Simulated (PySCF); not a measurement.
# Solver options tried on ScO2⁻

Aim: find out which solver settings change the answer for ScO2⁻.

Program: PySCF 2.14.0. Level of theory: method and basis as typed in the scripts. These are calculated values, not measurements.

1 further run of the same task is left out (it didn't finish).

### Step 1. The starting structure

ScO2⁻: 3 atoms, charge -1, spin multiplicity 1.

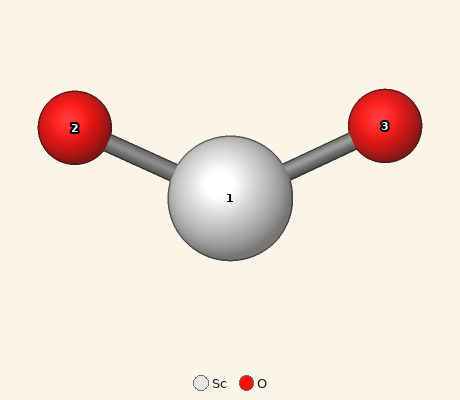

Start geometry, drawn with scandium white, oxygen red; atoms are numbered from 1 in the order of the file.

### Step 2. The run that the others are compared with

Contents of input.py:

```python
from pyscf import gto, scf, mcscf

mol = gto.M(
    atom='Sc 0.067 0.306 0; O -0.0941 -0.4301 1.6338; O -0.0941 -0.4301 -1.6338',
    basis='minao',
    charge=-1,
    spin=0,
    verbose=4,
)
mf = scf.RHF(mol)
mf.level_shift = 0.3
mf.kernel()
mc = mcscf.CASCI(mf, 4, 6)
mc.kernel()
mc.analyze()
mf.dip_moment()
print('orbital energies (hartree):', mf.mo_energy[..., max(0, mol.nelec[1]-3):mol.nelec[0]+3].round(4))
```

The run is started by

```console
> python input.py
```

Its log is not repeated here.

Base result: E(SCF) = -909.217999 Eh, E(CAS) − E(SCF) = -0.00836 Eh.

The dipole of an ion depends on the origin.

### Step 3. Second-order solver on

Variant 1 changes second-order solver: off → on.

input.py, as its differences from that of step 2:

```diff
@@ -11,2 +11,3 @@
 mf.level_shift = 0.3
+mf = mf.newton()
 mf.kernel()
```

The run is started by

```console
> python input.py
```

Output:

```text
PySCF version 2.14.0

[INPUT] verbose = 4
[INPUT] num. atoms = 3
[INPUT] num. electrons = 38
[INPUT] charge = -1
[INPUT] spin (= nelec alpha-beta = 2S) = 0
[INPUT] symmetry False subgroup None
[INPUT] Mole.unit = angstrom
[INPUT] Symbol           X                Y                Z      unit          X                Y                Z       unit  Magmom
[INPUT]  1 Sc     0.067000000000   0.306000000000   0.000000000000 AA    0.126611650346   0.578256194117   0.000000000000 Bohr   0.0
[INPUT]  2 O     -0.094100000000  -0.430100000000   1.633800000000 AA   -0.177823228322  -0.812771206175   3.087434542314 Bohr   0.0
[INPUT]  3 O     -0.094100000000  -0.430100000000  -1.633800000000 AA   -0.177823228322  -0.812771206175  -3.087434542314 Bohr   0.0

nuclear repulsion = 109.188592330934
number of shells = 7
number of NR pGTOs = 158
number of NR cGTOs = 25
basis = minao
ecp = {}

******** <class 'pyscf.soscf.newton_ah.SecondOrderRHF'> ********
method = SecondOrderRHF
initial guess = minao
damping factor = 0
level_shift factor = 0.3
DIIS = <class 'pyscf.scf.diis.CDIIS'>
diis_start_cycle = 1
diis_space = 8
diis_damp = 0
SCF conv_tol = 1e-09
SCF conv_tol_grad = None
SCF max_cycles = 50
direct_scf = True
direct_scf_tol = 1e-13
******** <class 'pyscf.scf.hf.RHF'> Newton solver flags ********
SCF tol = 1e-09
conv_tol_grad = None
max. SCF cycles = 50
direct_scf = True
direct_scf_tol = 1e-13
max_cycle_inner = 12
max_stepsize = 0.05
ah_start_tol = 1e+09
ah_level_shift = 0
ah_conv_tol = 1e-12
ah_lindep = 1e-14
ah_start_cycle = 1
ah_max_cycle = 40
ah_grad_trust_region = 2.5
kf_interval = 4
kf_trust_region = 5
canonicalization = True
Set conv_tol_grad to 3.16228e-05
Initial guess from minao.
  HOMO = -0.663188033996187  LUMO = -0.384610128579913  gap/eV = 7.58049
Initial guess E= -908.946329874862  |g|= 0.684919
macro= 0  E= -909.165550684593  delta_E= -0.219221  |g|= 0.339027  3 KF 17 JK
macro= 1  E= -909.217973068799  delta_E= -0.0524224  |g|= 0.0157221  4 KF 14 JK
macro= 2  E= -909.217998835657  delta_E= -2.57669e-05  |g|= 1.73243e-05  3 KF 12 JK
macro= 3  E= -909.217998835656  delta_E= 7.95808e-13  |g|= 5.53515e-06  1 KF 2 JK
Canonicalize SCF orbitals
macro X = 4  E=-909.217998835656  |g|= 5.53515e-06  total 12 KF 50 JK
converged SCF energy = -909.217998835656

******** <class 'pyscf.mcscf.casci.CASCI'> ********
CAS (3e+3e, 4o), ncore = 16, nvir = 5
natorb = False
canonicalization = True
sorting_mo_energy = False
******** <class 'pyscf.fci.direct_spin1.FCISolver'> ********
max. cycles = 200
conv_tol = 1e-08
davidson only = False
linear dependence = 1e-12
level shift = 0.001
max iter space = 12
nroots = 1
pspace_size = 400
spin = None
Density matrix diagonal elements [1.99977218 1.9933675  1.85189737 0.15496295]
CASCI converged
CASCI E = -909.226357641203  E(CI) = -5.88329095053621  S^2 = 0.0000000
Natural occ [1.99977218 1.9933675  1.88308219 0.12377812]
Natural orbital (expansion on meta-Lowdin AOs) in CAS space
               #1        #2        #3        #4
0 Sc 1s         -0.00000  -0.00000   0.00015  -0.00019
0 Sc 2s          0.00000   0.00000  -0.00055   0.00072
0 Sc 3s         -0.00000  -0.00000   0.00765   0.00038
0 Sc 4s          0.00000   0.00000  -0.49994   0.76975
0 Sc 2px        -0.00011   0.00000  -0.00003  -0.00001
0 Sc 2py         0.00002   0.00000  -0.00013  -0.00003
0 Sc 2pz         0.00000  -0.00002   0.00000   0.00000
0 Sc 3px        -0.01842   0.00000  -0.00464  -0.00570
0 Sc 3py         0.00403   0.00000  -0.02118  -0.02604
0 Sc 3pz        -0.00000  -0.04527  -0.00000  -0.00000
0 Sc 3dxy       -0.29045   0.00000  -0.09336  -0.11339
0 Sc 3dyz       -0.00000   0.16389   0.00001   0.00000
0 Sc 3dz^2      -0.00000   0.00000   0.19239  -0.24755
0 Sc 3dxz        0.00001   0.03587   0.00000   0.00000
0 Sc 3dx2-y2    -0.13353  -0.00001   0.20308   0.24665
1 O 1s          -0.00000   0.00001   0.00011   0.00045
1 O 2s          -0.00000   0.01457   0.09008  -0.10905
1 O 2px          0.65439   0.14859   0.04450   0.04210
1 O 2py         -0.14322   0.67893   0.20332   0.19236
1 O 2pz         -0.00000  -0.04078   0.52902   0.29195
2 O 1s          -0.00000  -0.00001   0.00011   0.00045
2 O 2s          -0.00000  -0.01458   0.09007  -0.10905
2 O 2px          0.65437  -0.14859   0.04449   0.04210
2 O 2py         -0.14321  -0.67893   0.20329   0.19235
2 O 2pz          0.00000  -0.04076  -0.52900  -0.29195
<mo_coeff-mcscf|mo_coeff-hf>  1      1        1.00000000
<mo_coeff-mcscf|mo_coeff-hf>  2      3        0.91856146
<mo_coeff-mcscf|mo_coeff-hf>  3      2        0.91856146
<mo_coeff-mcscf|mo_coeff-hf>  4      4        0.99999987
<mo_coeff-mcscf|mo_coeff-hf>  5      5        1.00000000
<mo_coeff-mcscf|mo_coeff-hf>  6      6        0.99999987
<mo_coeff-mcscf|mo_coeff-hf>  7      7        1.00000000
<mo_coeff-mcscf|mo_coeff-hf>  8      8        0.99997570
<mo_coeff-mcscf|mo_coeff-hf>  9      9        0.99974844
<mo_coeff-mcscf|mo_coeff-hf>  10     10       0.99989818
<mo_coeff-mcscf|mo_coeff-hf>  11     11       1.00000000
<mo_coeff-mcscf|mo_coeff-hf>  12     12       0.99989675
<mo_coeff-mcscf|mo_coeff-hf>  13     13       0.99972742
<mo_coeff-mcscf|mo_coeff-hf>  14     14       0.99997556
<mo_coeff-mcscf|mo_coeff-hf>  15     15       1.00000000
<mo_coeff-mcscf|mo_coeff-hf>  16     16       0.99996356
<mo_coeff-mcscf|mo_coeff-hf>  17     17       1.00000000
<mo_coeff-mcscf|mo_coeff-hf>  18     18       1.00000000
<mo_coeff-mcscf|mo_coeff-hf>  19     19       1.00000000
<mo_coeff-mcscf|mo_coeff-hf>  20     20       1.00000000
<mo_coeff-mcscf|mo_coeff-hf>  21     21       1.00000000
<mo_coeff-mcscf|mo_coeff-hf>  22     22       0.99993914
<mo_coeff-mcscf|mo_coeff-hf>  23     23       1.00000000
<mo_coeff-mcscf|mo_coeff-hf>  24     24       1.00000000
<mo_coeff-mcscf|mo_coeff-hf>  25     25       0.99993914
** Largest CI components **
  [alpha occ-orbitals] [beta occ-orbitals]            CI coefficient
  [0 1 2]              [0 1 2]                         0.947107125326
  [0 1 2]              [0 1 3]                        -0.159707919742
  [0 1 3]              [0 1 2]                        -0.159707919742
  [0 1 3]              [0 1 3]                        -0.220328613172
 ** Mulliken pop on meta-lowdin orthogonal AOs  **
 ** Mulliken pop  **
pop of  0 Sc 1s           2.00000
pop of  0 Sc 2s           2.00000
pop of  0 Sc 3s           1.99960
pop of  0 Sc 4s           0.70389
pop of  0 Sc 2px          2.00000
pop of  0 Sc 2py          2.00000
pop of  0 Sc 2pz          2.00000
pop of  0 Sc 3px          1.99927
pop of  0 Sc 3py          1.99753
pop of  0 Sc 3pz          1.99690
pop of  0 Sc 3dxy         0.18950
pop of  0 Sc 3dyz         0.62369
pop of  0 Sc 3dz^2        0.49910
pop of  0 Sc 3dxz         0.51054
pop of  0 Sc 3dx2-y2      0.13313
pop of  1 O 1s            2.00000
pop of  1 O 2s            1.85942
pop of  1 O 2px           1.64816
pop of  1 O 2py           1.70129
pop of  1 O 2pz           1.46456
pop of  2 O 1s            2.00000
pop of  2 O 2s            1.85941
pop of  2 O 2px           1.64816
pop of  2 O 2py           1.70129
pop of  2 O 2pz           1.46457
 ** Mulliken atomic charges  **
charge of    0Sc =      0.34685
charge of    1O =     -0.67342
charge of    2O =     -0.67343
Mulliken spin population analysis on meta-Lowdin AOs:
 ** Mulliken pop on meta-lowdin orthogonal AOs  **
 ** Mulliken pop  **
pop of  0 Sc 1s           0.00000
pop of  0 Sc 2s           0.00000
pop of  0 Sc 3s          -0.00000
pop of  0 Sc 4s           0.00000
pop of  0 Sc 2px         -0.00000
pop of  0 Sc 2py          0.00000
pop of  0 Sc 2pz         -0.00000
pop of  0 Sc 3px         -0.00000
pop of  0 Sc 3py         -0.00000
pop of  0 Sc 3pz         -0.00000
pop of  0 Sc 3dxy         0.00000
pop of  0 Sc 3dyz        -0.00000
pop of  0 Sc 3dz^2        0.00000
pop of  0 Sc 3dxz        -0.00000
pop of  0 Sc 3dx2-y2     -0.00000
pop of  1 O 1s           -0.00000
pop of  1 O 2s            0.00000
pop of  1 O 2px           0.00000
pop of  1 O 2py          -0.00000
pop of  1 O 2pz          -0.00000
pop of  2 O 1s            0.00000
pop of  2 O 2s            0.00000
pop of  2 O 2px           0.00000
pop of  2 O 2py           0.00000
pop of  2 O 2pz          -0.00000
 ** Mulliken atomic charges  **
charge of    0Sc =     21.00000
charge of    1O =      8.00000
charge of    2O =      8.00000
spop of 0 Sc 1s         0.00000
spop of 0 Sc 2s         0.00000
spop of 0 Sc 3s        -0.00000
spop of 0 Sc 4s         0.00000
spop of 0 Sc 2px       -0.00000
spop of 0 Sc 2py        0.00000
spop of 0 Sc 2pz       -0.00000
spop of 0 Sc 3px       -0.00000
spop of 0 Sc 3py       -0.00000
spop of 0 Sc 3pz       -0.00000
spop of 0 Sc 3dxy       0.00000
spop of 0 Sc 3dyz      -0.00000
spop of 0 Sc 3dz^2      0.00000
spop of 0 Sc 3dxz      -0.00000
spop of 0 Sc 3dx2-y2   -0.00000
spop of 1 O 1s         -0.00000
spop of 1 O 2s          0.00000
spop of 1 O 2px         0.00000
spop of 1 O 2py        -0.00000
spop of 1 O 2pz        -0.00000
spop of 2 O 1s          0.00000
spop of 2 O 2s          0.00000
spop of 2 O 2px         0.00000
spop of 2 O 2py         0.00000
spop of 2 O 2pz        -0.00000
Mulliken atomic spins:
spin of  0Sc =      0.00000
spin of  1O =     -0.00000
spin of  2O =      0.00000

WARN: System has nonzero charge -1; the dipole moment is origin-dependent.
Location of origin: [0. 0. 0.]

Dipole moment(X, Y, Z, Debye):  1.34056,  6.12594, -0.00003
orbital energies (hartree): [-0.0009  0.0074  0.0223  0.2879  0.4863  0.4967]
```

Wall time 2.5 s (1 thread, shared host).

Result: E(SCF) = -909.217999 Eh (no change), 4 macro-iterations, E(CAS) − E(SCF) = -0.00836 Eh.

Natural occupations of the active orbitals: 2.00, 1.99, 1.88, 0.12. 2 lie more than 0.1 from a whole number, so several configurations matter.

### Step 4. Level shift 0.1 hartree

Variant 2 changes level shift: 0.3 hartree → 0.1 hartree.

input.py, as its differences from that of step 2:

```diff
@@ -10,3 +10,3 @@
 mf = scf.RHF(mol)
-mf.level_shift = 0.3
+mf.level_shift = 0.1
 mf.kernel()
```

The run is started by

```console
> python input.py
```

Output:

```text
[... 21 set-up lines left out, the same as in an earlier log ...]
******** <class 'pyscf.scf.hf.RHF'> ********
method = RHF
[... 2 set-up lines left out, the same as in an earlier log ...]
level_shift factor = 0.1
[... 9 set-up lines left out, the same as in an earlier log ...]
Set gradient conv threshold to 3.16228e-05
[... 1 set-up line left out, the same as in an earlier log ...]
init E= -908.908165598458
  HOMO = -0.625456792516406  LUMO = -0.347300300397558  gap/eV = 7.56902
cycle= 1 E= -908.887410036415  delta_E= 0.0208  |g|= 0.724  |ddm|=  2.8
  HOMO = 0.23090680754397  LUMO = 0.316281711825366  gap/eV = 2.32317
cycle= 2 E= -908.863897932004  delta_E= 0.0235  |g|=  1.1  |ddm|=  2.3
  HOMO = 0.0773952908813977  LUMO = 0.381572324717642  gap/eV = 8.27708
cycle= 3 E= -909.196235319373  delta_E= -0.332  |g|= 0.236  |ddm|= 0.813
  HOMO = 0.0261914368766207  LUMO = 0.391332518826863  gap/eV = 9.93599
cycle= 4 E= -909.215893458368  delta_E= -0.0197  |g|= 0.0345  |ddm|= 0.252
  HOMO = 0.0257668769824274  LUMO = 0.390785857993386  gap/eV = 9.93267
cycle= 5 E= -909.216823216457  delta_E= -0.00093  |g|= 0.0132  |ddm|= 0.0785
  HOMO = 0.0249783561078422  LUMO = 0.390102396073202  gap/eV = 9.93553
cycle= 6 E= -909.217274214006  delta_E= -0.000451  |g|= 0.00879  |ddm|= 0.0711
  HOMO = 0.0232496642241802  LUMO = 0.389750597356038  gap/eV = 9.97300
cycle= 7 E= -909.217645489244  delta_E= -0.000371  |g|= 0.00577  |ddm|= 0.0826
  HOMO = 0.0227800409806125  LUMO = 0.388927622579938  gap/eV = 9.96338
cycle= 8 E= -909.217898634931  delta_E= -0.000253  |g|= 0.00324  |ddm|= 0.092
  HOMO = 0.0227745055502462  LUMO = 0.388479455838724  gap/eV = 9.95134
cycle= 9 E= -909.21796862998  delta_E= -7e-05  |g|= 0.00202  |ddm|= 0.0498
  HOMO = 0.0226380789639069  LUMO = 0.388214329712661  gap/eV = 9.94784
cycle= 10 E= -909.217991072067  delta_E= -2.24e-05  |g|= 0.00114  |ddm|= 0.0312
  HOMO = 0.0225670971620048  LUMO = 0.388023834460947  gap/eV = 9.94458
cycle= 11 E= -909.217996852706  delta_E= -5.78e-06  |g|= 0.000665  |ddm|= 0.0146
  HOMO = 0.0224180111511971  LUMO = 0.388022259441146  gap/eV = 9.94860
cycle= 12 E= -909.217998456555  delta_E= -1.6e-06  |g|= 0.000323  |ddm|= 0.00846
  HOMO = 0.0223878298274832  LUMO = 0.38796175061334  gap/eV = 9.94777
cycle= 13 E= -909.217998754992  delta_E= -2.98e-07  |g|= 0.000164  |ddm|= 0.00281
  HOMO = 0.0223337402384373  LUMO = 0.387950607203256  gap/eV = 9.94894
cycle= 14 E= -909.217998825474  delta_E= -7.05e-08  |g|= 6.15e-05  |ddm|= 0.00131
  HOMO = 0.0223248988710096  LUMO = 0.387946857889149  gap/eV = 9.94908
cycle= 15 E= -909.217998834266  delta_E= -8.79e-09  |g|= 2.28e-05  |ddm|= 0.000377
  HOMO = 0.0223203976825731  LUMO = 0.387946331245165  gap/eV = 9.94919
cycle= 16 E= -909.217998835476  delta_E= -1.21e-09  |g|= 7.51e-06  |ddm|= 0.000143
  HOMO = 0.0223194860702257  LUMO = 0.387946204122285  gap/eV = 9.94921
cycle= 17 E= -909.217998835628  delta_E= -1.52e-10  |g|= 3.13e-06  |ddm|= 4.94e-05
  HOMO = 0.022319684900282  LUMO = 0.287946190013027  gap/eV = 7.22807
Extra cycle  E= -909.217998835652  delta_E= -2.4e-11  |g|= 2.09e-06  |ddm|= 1.22e-05
converged SCF energy = -909.217998835652

******** <class 'pyscf.mcscf.casci.CASCI'> ********
CAS (3e+3e, 4o), ncore = 16, nvir = 5
natorb = False
canonicalization = True
sorting_mo_energy = False
******** <class 'pyscf.fci.direct_spin1.FCISolver'> ********
max. cycles = 200
conv_tol = 1e-08
davidson only = False
linear dependence = 1e-12
level shift = 0.001
max iter space = 12
nroots = 1
pspace_size = 400
spin = None
Density matrix diagonal elements [1.99977217 1.99336919 1.85190215 0.15495649]
CASCI converged
CASCI E = -909.226357138872  E(CI) = -5.88330691801912  S^2 = 0.0000000
Natural occ [1.99977217 1.99336919 1.88308685 0.12377179]
Natural orbital (expansion on meta-Lowdin AOs) in CAS space
               #1        #2        #3        #4
0 Sc 1s         -0.00000   0.00000  -0.00015  -0.00019
0 Sc 2s          0.00000  -0.00000   0.00055   0.00072
0 Sc 3s         -0.00000   0.00000  -0.00765   0.00038
0 Sc 4s          0.00000  -0.00000   0.49994   0.76976
0 Sc 2px        -0.00011  -0.00000   0.00003  -0.00001
0 Sc 2py         0.00002  -0.00000   0.00013  -0.00003
0 Sc 2pz         0.00000   0.00002   0.00000   0.00000
0 Sc 3px        -0.01842  -0.00000   0.00464  -0.00570
0 Sc 3py         0.00403  -0.00000   0.02118  -0.02604
0 Sc 3pz        -0.00000   0.04527   0.00000  -0.00000
0 Sc 3dxy       -0.29046  -0.00000   0.09336  -0.11339
0 Sc 3dyz        0.00000  -0.16387   0.00000  -0.00000
0 Sc 3dz^2      -0.00000   0.00000  -0.19238  -0.24755
0 Sc 3dxz       -0.00000  -0.03586   0.00000  -0.00000
0 Sc 3dx2-y2    -0.13353   0.00000  -0.20308   0.24665
1 O 1s          -0.00000  -0.00001  -0.00011   0.00045
1 O 2s          -0.00000  -0.01457  -0.09007  -0.10905
1 O 2px          0.65438  -0.14859  -0.04449   0.04210
1 O 2py         -0.14322  -0.67893  -0.20330   0.19235
1 O 2pz         -0.00000   0.04079  -0.52902   0.29194
2 O 1s           0.00000   0.00001  -0.00011   0.00045
2 O 2s           0.00000   0.01457  -0.09007  -0.10905
2 O 2px          0.65438   0.14859  -0.04449   0.04210
2 O 2py         -0.14322   0.67893  -0.20330   0.19235
2 O 2pz         -0.00000   0.04079   0.52902  -0.29194
<mo_coeff-mcscf|mo_coeff-hf>  1      1        1.00000000
<mo_coeff-mcscf|mo_coeff-hf>  2      3        0.99982998
<mo_coeff-mcscf|mo_coeff-hf>  3      2        0.99982998
<mo_coeff-mcscf|mo_coeff-hf>  4      4        0.99999987
<mo_coeff-mcscf|mo_coeff-hf>  5      5        1.00000000
<mo_coeff-mcscf|mo_coeff-hf>  6      6        0.99999987
<mo_coeff-mcscf|mo_coeff-hf>  7      7        1.00000000
<mo_coeff-mcscf|mo_coeff-hf>  8      8        0.99997570
<mo_coeff-mcscf|mo_coeff-hf>  9      9        0.99974845
<mo_coeff-mcscf|mo_coeff-hf>  10     10       0.99989818
<mo_coeff-mcscf|mo_coeff-hf>  11     11       1.00000000
<mo_coeff-mcscf|mo_coeff-hf>  12     12       0.99989676
<mo_coeff-mcscf|mo_coeff-hf>  13     13       0.99972743
<mo_coeff-mcscf|mo_coeff-hf>  14     14       0.99997556
<mo_coeff-mcscf|mo_coeff-hf>  15     15       1.00000000
<mo_coeff-mcscf|mo_coeff-hf>  16     16       0.99996357
<mo_coeff-mcscf|mo_coeff-hf>  17     17       1.00000000
<mo_coeff-mcscf|mo_coeff-hf>  18     18       1.00000000
<mo_coeff-mcscf|mo_coeff-hf>  19     19       1.00000000
<mo_coeff-mcscf|mo_coeff-hf>  20     20       1.00000000
<mo_coeff-mcscf|mo_coeff-hf>  21     21       1.00000000
<mo_coeff-mcscf|mo_coeff-hf>  22     22       0.99993914
<mo_coeff-mcscf|mo_coeff-hf>  23     23       1.00000000
<mo_coeff-mcscf|mo_coeff-hf>  24     24       1.00000000
<mo_coeff-mcscf|mo_coeff-hf>  25     25       0.99993914
** Largest CI components **
  [alpha occ-orbitals] [beta occ-orbitals]            CI coefficient
  [0 1 2]              [0 1 2]                         0.947109038317
  [0 1 2]              [0 1 3]                         0.159706686595
  [0 1 3]              [0 1 2]                         0.159706686595
  [0 1 3]              [0 1 3]                        -0.220324072419
 ** Mulliken pop on meta-lowdin orthogonal AOs  **
 ** Mulliken pop  **
pop of  0 Sc 1s           2.00000
pop of  0 Sc 2s           2.00000
pop of  0 Sc 3s           1.99960
pop of  0 Sc 4s           0.70388
pop of  0 Sc 2px          2.00000
pop of  0 Sc 2py          2.00000
pop of  0 Sc 2pz          2.00000
pop of  0 Sc 3px          1.99927
pop of  0 Sc 3py          1.99753
pop of  0 Sc 3pz          1.99690
pop of  0 Sc 3dxy         0.18950
pop of  0 Sc 3dyz         0.62369
pop of  0 Sc 3dz^2        0.49910
pop of  0 Sc 3dxz         0.51054
pop of  0 Sc 3dx2-y2      0.13313
pop of  1 O 1s            2.00000
pop of  1 O 2s            1.85942
pop of  1 O 2px           1.64816
pop of  1 O 2py           1.70130
pop of  1 O 2pz           1.46457
pop of  2 O 1s            2.00000
pop of  2 O 2s            1.85942
pop of  2 O 2px           1.64816
pop of  2 O 2py           1.70130
pop of  2 O 2pz           1.46457
 ** Mulliken atomic charges  **
charge of    0Sc =      0.34686
charge of    1O =     -0.67343
charge of    2O =     -0.67343
Mulliken spin population analysis on meta-Lowdin AOs:
 ** Mulliken pop on meta-lowdin orthogonal AOs  **
 ** Mulliken pop  **
pop of  0 Sc 1s          -0.00000
pop of  0 Sc 2s          -0.00000
pop of  0 Sc 3s           0.00000
pop of  0 Sc 4s          -0.00000
pop of  0 Sc 2px         -0.00000
pop of  0 Sc 2py         -0.00000
pop of  0 Sc 2pz          0.00000
pop of  0 Sc 3px          0.00000
pop of  0 Sc 3py          0.00000
pop of  0 Sc 3pz          0.00000
pop of  0 Sc 3dxy         0.00000
pop of  0 Sc 3dyz         0.00000
pop of  0 Sc 3dz^2       -0.00000
pop of  0 Sc 3dxz        -0.00000
pop of  0 Sc 3dx2-y2      0.00000
pop of  1 O 1s            0.00000
pop of  1 O 2s           -0.00000
pop of  1 O 2px           0.00000
pop of  1 O 2py           0.00000
pop of  1 O 2pz           0.00000
pop of  2 O 1s            0.00000
pop of  2 O 2s           -0.00000
pop of  2 O 2px           0.00000
pop of  2 O 2py           0.00000
pop of  2 O 2pz           0.00000
 ** Mulliken atomic charges  **
charge of    0Sc =     21.00000
charge of    1O =      8.00000
charge of    2O =      8.00000
spop of 0 Sc 1s        -0.00000
spop of 0 Sc 2s        -0.00000
spop of 0 Sc 3s         0.00000
spop of 0 Sc 4s        -0.00000
spop of 0 Sc 2px       -0.00000
spop of 0 Sc 2py       -0.00000
spop of 0 Sc 2pz        0.00000
spop of 0 Sc 3px        0.00000
spop of 0 Sc 3py        0.00000
spop of 0 Sc 3pz        0.00000
spop of 0 Sc 3dxy       0.00000
spop of 0 Sc 3dyz       0.00000
spop of 0 Sc 3dz^2     -0.00000
spop of 0 Sc 3dxz      -0.00000
spop of 0 Sc 3dx2-y2    0.00000
spop of 1 O 1s          0.00000
spop of 1 O 2s         -0.00000
spop of 1 O 2px         0.00000
spop of 1 O 2py         0.00000
spop of 1 O 2pz         0.00000
spop of 2 O 1s          0.00000
spop of 2 O 2s         -0.00000
spop of 2 O 2px         0.00000
spop of 2 O 2py         0.00000
spop of 2 O 2pz         0.00000
Mulliken atomic spins:
spin of  0Sc =     -0.00000
spin of  1O =      0.00000
spin of  2O =      0.00000

WARN: System has nonzero charge -1; the dipole moment is origin-dependent.
Location of origin: [0. 0. 0.]

Dipole moment(X, Y, Z, Debye):  1.34056,  6.12595, -0.00000
orbital energies (hartree): [-0.0008  0.0074  0.0223  0.2879  0.4863  0.4967]
```

Wall time 2.5 s (1 thread, shared host).

Result: E(SCF) = -909.217999 Eh (no change), 17 cycles, E(CAS) − E(SCF) = -0.00836 Eh.

Natural occupations of the active orbitals: 2.00, 1.99, 1.88, 0.12. 2 lie more than 0.1 from a whole number, so several configurations matter.

[end of part 1 of 3]
